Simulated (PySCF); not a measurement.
```yaml
atoms:
  - { symbol: C, position_ang: [2.3820, -0.6827, 0.3708] }
  - { symbol: C, position_ang: [1.1985, -1.0057, -0.3726] }
  - { symbol: C, position_ang: [0.2025, -1.2810, -0.9967] }
  - { symbol: C, position_ang: [-1.0127, -1.5293, -1.6854] }
  - { symbol: O, position_ang: [-1.9904, -0.8202, -1.6360] }
  - { symbol: S, position_ang: [-0.2434, 2.3825, 0.5974] }
  - { symbol: C, position_ang: [-1.8383, 1.5048, 0.6932] }
  - { symbol: O, position_ang: [0.6821, 1.6613, 1.5020] }
  - { symbol: H, position_ang: [2.1573, 0.1429, 1.0484] }
  - { symbol: H, position_ang: [3.1753, -0.3822, -0.3128] }
  - { symbol: H, position_ang: [2.7152, -1.5487, 0.9418] }
  - { symbol: H, position_ang: [-1.0013, -2.4561, -2.2915] }
  - { symbol: H, position_ang: [-1.8680, 0.7204, -0.0609] }
  - { symbol: H, position_ang: [-2.6232, 2.2270, 0.4962] }
  - { symbol: H, position_ang: [-1.9401, 1.0751, 1.6840] }
```

Geometry: GFN2-xTB; at this geometry the atoms fall into two loosely joined parts.

The calculation used PySCF, UKS B3LYP, pcH-1 on C H O S, non-relativistic, mean-field spin-orbit, GIAO.

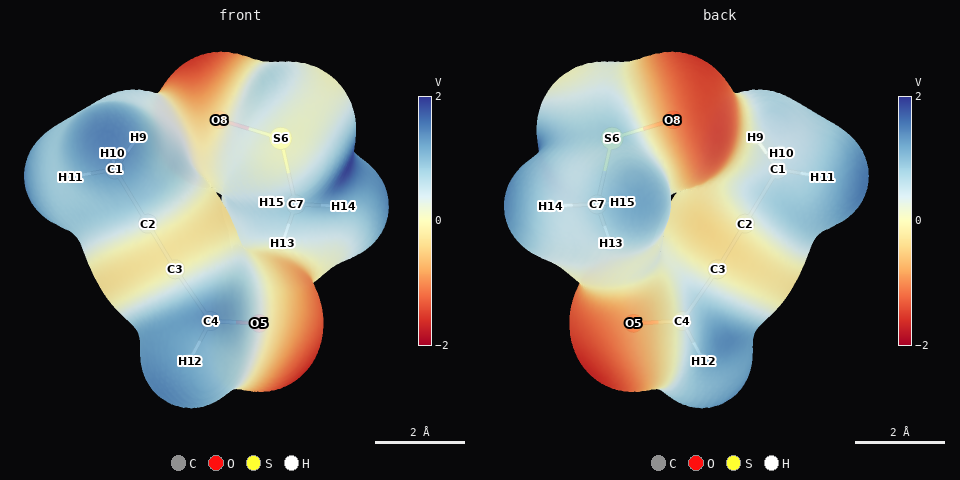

C₅H₇O₂S (doublet). The electrostatic potential painted on the density surface at 0.004 e/bohr³, seen from the front and from behind; the colour scale runs from red (negative) to blue (positive).

> Where is the surface potential most negative and most positive?

The most negative region (about −1.6 V, or −37 kcal/mol for a unit charge) lies over O5, the most positive (about +1.8 V, or +42 kcal/mol for a unit charge) over S6. O5 is a likely acceptor of a hydrogen bond.

Time and hardware: the PySCF run behind this (15 atoms in its input) took 83 s of wall time on one thread of AMD EPYC 7R43, with a peak memory of 0.97 GiB. The host was shared with other jobs, which can slow a run.
